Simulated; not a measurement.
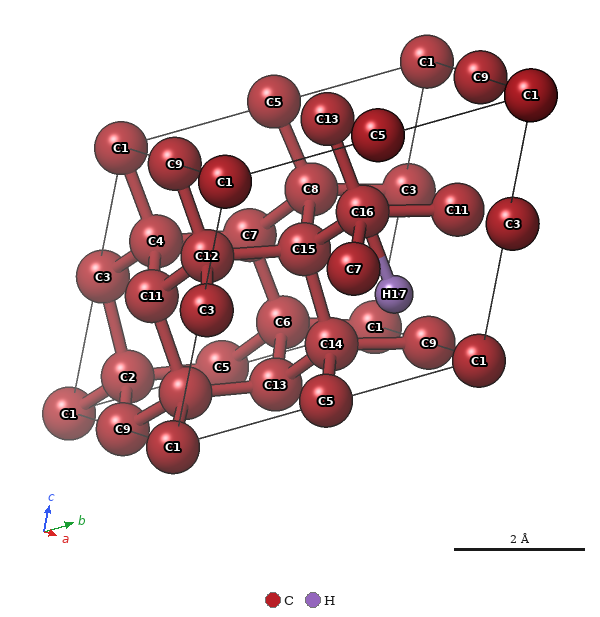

Figure 1. The structure as given in the input (ball-and-stick view of the cell of the calculation, seen slightly off an axis; atoms are numbered from 1 in the order of the input).

## Run report: C16H, molecular dynamics (part 1 of 5)

System: C16H (defect cell, 17 atoms in the cell).
Method: DFT r2SCAN-D3(BJ), scalar-relativistic, plane waves, PAW, spin-polarised.

It belongs to a series of runs on one base structure; here: dynamics from the last frame of the run before. Figures and captions count atoms from 1; the log counts them from 0 in places.

Input file:
```yaml
accuracy: low
crystal:
  lattice:
    - [0.0, 3.57, 3.57]
    - [3.57, 0.0, 3.57]
    - [3.57, 3.57, 0.0]
  atoms:
    - { symbol: C, position: [-0.00440176, -0.00333799, -0.00524356] }
    - { symbol: C, position: [0.12858363, 0.12371532, 0.10923425] }
    - { symbol: C, position: [-0.00689888, 0.02155516, 0.50225806] }
    - { symbol: C, position: [0.13391949, 0.12830924, 0.61833873] }
    - { symbol: C, position: [-0.00775611, 0.4959154, 0.00688731] }
    - { symbol: C, position: [0.10543587, 0.63287228, 0.14512612] }
    - { symbol: C, position: [0.00729292, 0.4963316, 0.50560636] }
    - { symbol: C, position: [0.11297106, 0.63833467, 0.64505715] }
    - { symbol: C, position: [0.48811755, 0.00455289, -0.00433999] }
    - { symbol: C, position: [0.62109711, 0.14631687, 0.1026521] }
    - { symbol: C, position: [0.49953667, 0.01034464, 0.49646926] }
    - { symbol: C, position: [0.62220239, 0.12882732, 0.62440869] }
    - { symbol: C, position: [0.49093942, 0.50198818, 0.00242296] }
    - { symbol: C, position: [0.60542871, 0.62520996, 0.12860938] }
    - { symbol: C, position: [0.48908856, 0.50983006, 0.50926304] }
    - { symbol: C, position: [0.6141935, 0.6393793, 0.62458381] }
    - { symbol: H, position: [0.7131883, 0.766032, 0.28438172], spin: 1.0 }
magnetization:
  spin_polarized: true
basis:
  ecutwfc: 500.0
kpoints:
  mp_grid: { grid: [2, 2, 2] }
hamiltonian:
  xc: r2scan
  dispersion: d3bj
scf:
  occupations: { method: fermi_dirac, width: 0.02 }
  lower_state_search: "off"
md:
  timestep: 0.5
  n_steps: 50
  ensemble: nvt_langevin
  temperature: 1260.0
  initial_velocities: maxwell_boltzmann
  seed: 228913
  friction: 0.02
```

Launched with:
```bash
dft run input.yaml --threads 1 --pin off --max-ram 3072MiB --backend cpu --events-out ev --progress --plain --runs-dir out
```

The program's output:
```
Warning: md: disabling space-group detection — thermal motion breaks the input geometry's symmetry, so no spatial operation reduces the k-mesh or symmetrises the density; time reversal is kept, so that k and −k are solved as one point where they differ and the mesh holds both, and exact exchange and, on two spinor components, a DFT+U term hold to it where the run has them: on two components no moment then forms, and a state that bears one, which a typed moment (crystal.atoms[].spin; refused beside efield: under a hybrid functional) reaches, can lie lower, under hf by electronvolts; crystal.symmetry.detect: false (a key that needs symmetry detection or time reversal refuses this as the deck is read) with time_reversal: false beside it drops time reversal too
Warning: the engine holds no damping parameters fitted to this dispersion correction and functional, so the run takes those fitted to r2scan beside the three-body term, which d3bj leaves out (hamiltonian.dispersion, under Limitations)
settings of this run that can trade accuracy for cost: accuracy: low. Do not mix this run's numbers with those of runs without the same settings; the input reference describes each key
Engine: dft, aarch64-unknown-linux-gnu
Pseudopotentials: kind: paw
Pseudopotential: C, paw, valence charge 4, recommended cutoff 500 eV (meta_gga), C.paw
Pseudopotential: H, paw, valence charge 1, recommended cutoff 500 eV (meta_gga), H.paw
Functional definition: r2SCAN
  parameter k0 = 0.174
  parameter k1 = 0.065
  parameter a1 = 4.9479
  exchange = r2scan_x(k0 = k0, k1 = k1, a1 = a1)
  correlation = r2scan_c
Crystal: 17 atoms, lattice volume = 90.999 Å³
Basis set: ecut = 500 eV, 2277 PW (Γ), exchange–correlation on 120×120×120 points (27 copies of the dense FFT grid, shifted against one another)
Bands: 50, of which v1, the nominal top of the filled ones, is band 33 counted from 1 (32 counted from 0)
Symmetry: 1 space group operations
k-points: 8
Non-local potential: C, projectors of the file, l = 0: 2, l = 1: 2, l = 2: 1
Non-local potential: H, projectors of the file, l = 0: 2, l = 1: 1
PAW form: soft (Blöchl's): semilocal exchange-correlation on the pseudo side does not see the compensation charge
PAW frozen core: C, regenerated for the run's functional (the file was generated under x = pbe(κ = 0.804, μ = 0.2195149727645171), c = pbe(β = 0.06672455060314922))
PAW one-centre angular grid: C, 302 points (default); XC on 239 of its mesh's 2573 points in the sphere
PAW one-centre angular grid: H, 302 points (default); XC on 160 Gauss nodes
Initial density: superposition of atomic densities (chi_scale 0.1, normalization cell)
Starting moments: Σ|m| = 1 μB on 1 of 17 sites
Initial wavefunctions: pseudopotential atomic-orbital guess
Functional: x = r2scan, c = r2scan; τ floored in thin density (d = 2e-4 eV/Å³)
SCF iter   1: F=-4032.712154 eV  HF=-4034.871996 eV  |F-HF|=2.16e0  |Δ(HF+E_count)|=         —  Δρ=7.01e-2 (↑7.01e-2 ↓6.77e-2)  dr2=1.19e1  dr2_τ=9.77e-1  dr2_m=3.97e-2  M=1.000 μB ∫|m|=1.008 μB  β_m=0.30  ethr=3.10e-3  ⟨swp⟩=7.0  Hψ=3809  notcnv=0  defer=53
preconditioner: auto → Resta (q_TF=auto, 2.580 Å⁻¹)  ε∞=3.9  [insulator: Δε(μ)=0.253 eV  Ē_g=18.276 eV  σ=0.020 eV  W_gap=1.00  n_scr=26 (ndim 8)  ℏωp=31.4 eV  f_vac=0.000  D(μ)=0.02/eV (n_scr^D=0)  ε∞_Penn≈3.9]
spin=Collinear: Resta preconditioning applied to the charge; magnetization (m = ρ↑ − ρ↓) channel mixes plain (no charge-response kernel on spin).
SCF iter   2: F=-4033.292384 eV  HF=-4034.398294 eV  |F-HF|=1.11e0  |Δ(HF+E_count)|=   4.74e-1  Δρ=5.17e-2 (↑5.17e-2 ↓4.97e-2)  dr2=6.48e0  dr2_τ=3.31e-2  dr2_m=2.37e-2  M=1.000 μB ∫|m|=1.013 μB  β_m=0.30  ethr=3.10e-3  ⟨swp⟩=3.0  Hψ=1614  notcnv=0  defer=177  κ⁻¹=1.0e0(r=1)
SCF iter   3: F=-4033.813064 eV  HF=-4033.678280 eV  |F-HF|=1.35e-1  |Δ(HF+E_count)|=   7.20e-1  Δρ=7.58e-3 (↑7.04e-3 ↓7.58e-3)  dr2=8.36e-2  dr2_τ=6.27e-3  dr2_m=1.26e-2  M=0.960 μB ∫|m|=0.979 μB  β_m=0.30  ethr=3.10e-3  ⟨swp⟩=2.6  Hψ=1346  notcnv=0  defer=177  κ⁻¹=9.3e-4(r=2)
SCF iter   4: F=-4033.832096 eV  HF=-4033.781163 eV  |F-HF|=5.09e-2  |Δ(HF+E_count)|=   1.03e-1  Δρ=5.59e-3 (↑4.63e-3 ↓5.59e-3)  dr2=2.13e-2  dr2_τ=5.42e-4  dr2_m=8.89e-3  M=0.886 μB ∫|m|=0.917 μB  β_m=0.30  ethr=1.29e-4  ⟨swp⟩=3.2  Hψ=1489  notcnv=0  defer=178  κ⁻¹=1.8e-4(r=3)
SCF iter   5: F=-4033.846381 eV  HF=-4033.824255 eV  |F-HF|=2.21e-2  |Δ(HF+E_count)|=   4.31e-2  Δρ=3.88e-3 (↑3.88e-3 ↓3.55e-3)  dr2=2.58e-3  dr2_τ=1.27e-4  dr2_m=1.05e-2  M=0.790 μB ∫|m|=0.834 μB  β_m=0.30  ethr=3.27e-5  ⟨swp⟩=2.4  Hψ=1314  notcnv=0  defer=178  κ⁻¹=3.9e-5(r=4)
SCF iter   6: F=-4033.855075 eV  HF=-4033.836106 eV  |F-HF|=1.90e-2  |Δ(HF+E_count)|=   1.19e-2  Δρ=3.25e-3 (↑3.14e-3 ↓3.25e-3)  dr2=4.57e-4  dr2_τ=6.34e-5  dr2_m=8.39e-3  M=0.753 μB ∫|m|=0.805 μB  β_m=0.30  ethr=3.97e-6  ⟨swp⟩=2.5  Hψ=1316  notcnv=0  defer=178  κ⁻¹=4.1e-6(r=5)
SCF iter   7: F=-4033.858104 eV  HF=-4033.845861 eV  |F-HF|=1.22e-2  |Δ(HF+E_count)|=   9.76e-3  Δρ=2.65e-3 (↑2.65e-3 ↓2.47e-3)  dr2=2.45e-4  dr2_τ=4.49e-5  dr2_m=5.40e-3  M=0.750 μB ∫|m|=0.805 μB  β_m=0.30  ethr=7.04e-7  ⟨swp⟩=2.9  Hψ=1358  notcnv=0  defer=178  κ⁻¹=1.7e-6(r=6)
SCF iter   8: F=-4033.859788 eV  HF=-4033.852286 eV  |F-HF|=7.50e-3  |Δ(HF+E_count)|=   6.43e-3  Δρ=1.99e-3 (↑1.96e-3 ↓1.99e-3)  dr2=4.12e-5  dr2_τ=2.23e-5  dr2_m=3.23e-3  M=0.750 μB ∫|m|=0.808 μB  β_m=0.30  ethr=3.77e-7  ⟨swp⟩=2.8  Hψ=1364  notcnv=0  defer=178  κ⁻¹=1.4e-7(r=7)
SCF iter   9: F=-4033.860800 eV  HF=-4033.856273 eV  |F-HF|=4.53e-3  |Δ(HF+E_count)|=   3.99e-3  Δρ=1.56e-3 (↑1.56e-3 ↓1.54e-3)  dr2=1.54e-5  dr2_τ=1.39e-5  dr2_m=2.01e-3  M=0.750 μB ∫|m|=0.810 μB  β_m=0.30  ethr=6.34e-8  ⟨swp⟩=3.1  Hψ=1513  notcnv=0  defer=178  κ⁻¹=8.6e-8(r=8)
SCF iter  10: F=-4033.861424 eV  HF=-4033.858634 eV  |F-HF|=2.79e-3  |Δ(HF+E_count)|=   2.36e-3  Δρ=1.24e-3 (↑1.19e-3 ↓1.24e-3)  dr2=4.81e-6  dr2_τ=8.26e-6  dr2_m=1.23e-3  M=0.750 μB ∫|m|=0.812 μB  β_m=1.20  ethr=2.37e-8  ⟨swp⟩=3.1  Hψ=1521  notcnv=0  defer=178
Mixer restart at iter 10: flushing history
spin-set hold released at iteration 10 (site moments contracting): the magnetisation degrees of freedom join the quasi-Newton model from the next iteration; the mixer history was flushed
SCF iter  11: F=-4033.862411 eV  HF=-4033.862214 eV  |F-HF|=1.97e-4  |Δ(HF+E_count)|=   3.58e-3  Δρ=3.20e-4 (↑1.56e-4 ↓3.20e-4)  dr2=4.85e-5  dr2_τ=4.65e-6  dr2_m=4.06e-5  M=0.750 μB ∫|m|=0.818 μB  β_m=1.20  ethr=7.40e-9  ⟨swp⟩=4.4  Hψ=2011  notcnv=0  defer=178  κ⁻¹=1.0e0(r=1)
SCF iter  12: F=-4033.862463 eV  HF=-4033.862362 eV  |F-HF|=1.01e-4  |Δ(HF+E_count)|=   1.48e-4  Δρ=1.14e-4 (↑8.45e-5 ↓1.14e-4)  dr2=2.29e-5  dr2_τ=3.14e-7  dr2_m=2.15e-6  M=0.750 μB ∫|m|=0.821 μB  β_m=1.20  ethr=7.40e-9  ⟨swp⟩=3.1  Hψ=1624  notcnv=0  defer=178  κ⁻¹=2.8e-2(r=2)
SCF iter  13: F=-4033.862473 eV  HF=-4033.862434 eV  |F-HF|=3.83e-5  |Δ(HF+E_count)|=   7.25e-5  Δρ=5.56e-5 (↑4.95e-5 ↓5.56e-5)  dr2=6.68e-6  dr2_τ=2.88e-8  dr2_m=1.55e-7  M=0.750 μB ∫|m|=0.822 μB  β_m=1.20  ethr=7.40e-9  ⟨swp⟩=2.6  Hψ=1172  notcnv=0  defer=178  κ⁻¹=5.3e-3(r=3)
SCF iter  14: F=-4033.862475 eV  HF=-4033.862469 eV  |F-HF|=6.13e-6  |Δ(HF+E_count)|=   3.49e-5  Δρ=2.68e-5 (↑2.47e-5 ↓2.68e-5)  dr2=9.41e-7  dr2_τ=2.16e-8  dr2_m=6.56e-8  M=0.750 μB ∫|m|=0.822 μB  β_m=1.20  ethr=7.40e-9  ⟨swp⟩=2.5  Hψ=1162  notcnv=0  defer=178  κ⁻¹=7.9e-4(r=4)
SCF iter  15: F=-4033.862476 eV  HF=-4033.862476 eV  |F-HF|=3.30e-7  |Δ(HF+E_count)|=   6.23e-6  Δρ=1.33e-5 (↑1.33e-5 ↓1.25e-5)  dr2=1.86e-7  dr2_τ=5.37e-9  dr2_m=5.55e-9  M=0.750 μB ∫|m|=0.822 μB  β_m=1.20  ethr=1.45e-9  ⟨swp⟩=2.4  Hψ=1142  notcnv=0  defer=178  κ⁻¹=1.1e-4(r=5)
iter 16 did not close the SCF: its close was put off for a magnetic moment that had not settled (scf_convergence_deferred on its scf_iter line)
SCF iter  16: F=-4033.862476 eV  HF=-4033.862476 eV  |F-HF|=5.60e-8  |Δ(HF+E_count)|=   3.18e-7  Δρ=6.99e-6 (↑6.78e-6 ↓6.99e-6)  dr2=4.88e-8  dr2_τ=1.60e-9  dr2_m=1.44e-9  M=0.750 μB ∫|m|=0.822 μB  β_m=1.20  ethr=1.54e-10  ⟨swp⟩=4.0  Hψ=2103  notcnv=0  κ⁻¹=2.8e-5(r=6)
iter 17 did not close the SCF: its close was put off for a magnetic moment that had not settled (scf_convergence_deferred on its scf_iter line)
SCF iter  17: F=-4033.862476 eV  HF=-4033.862476 eV  |F-HF|=9.37e-9  |Δ(HF+E_count)|=   5.63e-8  Δρ=2.64e-6 (↑2.07e-6 ↓2.64e-6)  dr2=6.04e-9  dr2_τ=2.22e-10  dr2_m=6.63e-10  M=0.750 μB ∫|m|=0.822 μB  β_m=1.20  ethr=7.51e-11  ⟨swp⟩=2.0  Hψ=2061  notcnv=0  κ⁻¹=4.9e-6(r=7)
SCF iter  18: F=-4033.862476 eV  HF=-4033.862476 eV  |F-HF|=3.00e-9  |Δ(HF+E_count)|=   8.45e-9  Δρ=7.72e-7 (↑7.72e-7 ↓7.34e-7)  dr2=9.98e-10  dr2_τ=1.59e-11  dr2_m=2.08e-11  M=0.750 μB ∫|m|=0.822 μB  ethr=9.29e-12  ⟨swp⟩=1.0  Hψ=2005  notcnv=0
SCF 1 converged in 18 iterations: F = -4033.862476 eV  dr2 = 9.98e-10
  greatest PAW one-centre occupation: 0.682 electrons in one spin orbital (limit 2), on the C atom at site 12 (counted from 0), in its partial waves of l = 0
md step     0: t =     0.00 fs  T =  1185.9 K  F+E_penalty+E_count = -4033.86247596 eV  E_kin = 2.605882 eV  (18 SCF iters)
Initial density: handed on by an earlier stage of this run
Starting moments: Σ|m| = 1 μB on 1 of 17 sites; this step starts from the density that it was given
Initial wavefunctions: those handed on with the density
iter 1 solved again at ethr=1.22e-5 eV; its pass at ethr=3.10e-3 eV (dr2=7.92e-3 eV) is discarded
[...]
preconditioner: auto → Resta (q_TF=auto, 2.580 Å⁻¹)  ε∞=4.0  [insulator: Δε(μ)=0.144 eV  Ē_g=18.095 eV  σ=0.020 eV  W_gap=0.95  n_scr=26 (ndim 8)  ℏωp=31.4 eV  f_vac=0.000  D(μ)=0.32/eV (n_scr^D=0)  ε∞_Penn≈4.0]
spin=Collinear: Resta preconditioning applied to the charge; magnetization (m = ρ↑ − ρ↓) channel mixes plain (no charge-response kernel on spin).
  greatest PAW one-centre occupation: 0.683 electrons in one spin orbital (limit 2), on the C atom at site 12 (counted from 0), in its partial waves of l = 0
md step     1: t =     0.50 fs  T =  1207.0 K  F+E_penalty+E_count = -4033.81461699 eV  E_kin = 2.652291 eV  (9 SCF iters, 3 dispersion substeps)
[... from here on the SCF iterations and repeated set-up lines of each step are left out, up to the last step ...]
md step     2: t =     1.00 fs  T =  1181.8 K  F+E_penalty+E_count = -4033.73356206 eV  E_kin = 2.596950 eV  (9 SCF iters, 3 dispersion substeps)
md step     3: t =     1.50 fs  T =  1187.0 K  F+E_penalty+E_count = -4033.62260200 eV  E_kin = 2.608360 eV  (9 SCF iters, 3 dispersion substeps)
md step     4: t =     2.00 fs  T =  1112.0 K  F+E_penalty+E_count = -4033.48777654 eV  E_kin = 2.443616 eV  (9 SCF iters, 3 dispersion substeps)
md step     5: t =     2.50 fs  T =  1049.4 K  F+E_penalty+E_count = -4033.33043922 eV  E_kin = 2.305878 eV  (9 SCF iters, 3 dispersion substeps)
md step     6: t =     3.00 fs  T =   937.0 K  F+E_penalty+E_count = -4033.15395007 eV  E_kin = 2.058970 eV  (10 SCF iters, 3 dispersion substeps)
md step     7: t =     3.50 fs  T =   924.3 K  F+E_penalty+E_count = -4032.97395954 eV  E_kin = 2.031137 eV  (9 SCF iters, 3 dispersion substeps)
md step     8: t =     4.00 fs  T =   812.1 K  F+E_penalty+E_count = -4032.80156729 eV  E_kin = 1.784583 eV  (9 SCF iters, 3 dispersion substeps)
md step     9: t =     4.50 fs  T =   735.0 K  F+E_penalty+E_count = -4032.64198012 eV  E_kin = 1.615209 eV  (11 SCF iters, 3 dispersion substeps)
md step    10: t =     5.00 fs  T =   730.1 K  F+E_penalty+E_count = -4032.52352054 eV  E_kin = 1.604259 eV  (59 SCF iters, 3 dispersion substeps)
md step    11: t =     5.50 fs  T =   660.7 K  F+E_penalty+E_count = -4032.40416643 eV  E_kin = 1.451768 eV  (9 SCF iters, 3 dispersion substeps)
md step    12: t =     6.00 fs  T =   645.4 K  F+E_penalty+E_count = -4032.30309586 eV  E_kin = 1.418303 eV  (37 SCF iters, 3 dispersion substeps)
md step    13: t =     6.50 fs  T =   613.2 K  F+E_penalty+E_count = -4032.22928340 eV  E_kin = 1.347522 eV  (10 SCF iters, 3 dispersion substeps)
md step    14: t =     7.00 fs  T =   639.7 K  F+E_penalty+E_count = -4032.17788544 eV  E_kin = 1.405589 eV  (9 SCF iters, 3 dispersion substeps)
md step    15: t =     7.50 fs  T =   694.3 K  F+E_penalty+E_count = -4032.13697566 eV  E_kin = 1.525565 eV  (9 SCF iters, 3 dispersion substeps)
md step    16: t =     8.00 fs  T =   681.6 K  F+E_penalty+E_count = -4032.10880006 eV  E_kin = 1.497833 eV  (10 SCF iters, 3 dispersion substeps)
md step    17: t =     8.50 fs  T =   695.5 K  F+E_penalty+E_count = -4032.10930492 eV  E_kin = 1.528306 eV  (10 SCF iters, 3 dispersion substeps)
md step    18: t =     9.00 fs  T =   679.5 K  F+E_penalty+E_count = -4032.14326780 eV  E_kin = 1.493096 eV  (52 SCF iters, 3 dispersion substeps)
md step    19: t =     9.50 fs  T =   741.9 K  F+E_penalty+E_count = -4032.20925319 eV  E_kin = 1.630321 eV  (36 SCF iters, 3 dispersion substeps)
md step    20: t =    10.00 fs  T =   742.2 K  F+E_penalty+E_count = -4032.28198017 eV  E_kin = 1.630938 eV  (10 SCF iters, 3 dispersion substeps)
md step    21: t =    10.50 fs  T =   832.1 K  F+E_penalty+E_count = -4032.35717554 eV  E_kin = 1.828418 eV  (11 SCF iters, 3 dispersion substeps)
md step    22: t =    11.00 fs  T =   876.0 K  F+E_penalty+E_count = -4032.44163671 eV  E_kin = 1.924899 eV  (11 SCF iters, 3 dispersion substeps)
md step    23: t =    11.50 fs  T =   941.3 K  F+E_penalty+E_count = -4032.53644488 eV  E_kin = 2.068375 eV  (12 SCF iters, 3 dispersion substeps)
md step    24: t =    12.00 fs  T =  1029.7 K  F+E_penalty+E_count = -4032.63658847 eV  E_kin = 2.262747 eV  (12 SCF iters, 3 dispersion substeps)
md step    25: t =    12.50 fs  T =  1110.9 K  F+E_penalty+E_count = -4032.73888430 eV  E_kin = 2.441065 eV  (12 SCF iters, 3 dispersion substeps)
md step    26: t =    13.00 fs  T =  1246.8 K  F+E_penalty+E_count = -4032.84391996 eV  E_kin = 2.739763 eV  (12 SCF iters, 3 dispersion substeps)
md step    27: t =    13.50 fs  T =  1296.6 K  F+E_penalty+E_count = -4032.93972774 eV  E_kin = 2.849085 eV  (13 SCF iters, 3 dispersion substeps)
md step    28: t =    14.00 fs  T =  1217.0 K  F+E_penalty+E_count = -4033.01490291 eV  E_kin = 2.674369 eV  (13 SCF iters, 3 dispersion substeps)
md step    29: t =    14.50 fs  T =  1326.3 K  F+E_penalty+E_count = -4033.06343655 eV  E_kin = 2.914384 eV  (13 SCF iters, 3 dispersion substeps)
md step    30: t =    15.00 fs  T =  1342.4 K  F+E_penalty+E_count = -4033.06721313 eV  E_kin = 2.949924 eV  (13 SCF iters, 3 dispersion substeps)
md step    31: t =    15.50 fs  T =  1298.7 K  F+E_penalty+E_count = -4033.01314378 eV  E_kin = 2.853851 eV  (12 SCF iters, 3 dispersion substeps)
```

Timing: the r2SCAN-D3(BJ) dynamics run behind this (17 atoms in its input) needed 38 min on one thread of Arm Neoverse V1, with a peak memory of 0.63 GiB. The host was shared, so the time is rough. The program was a development build.
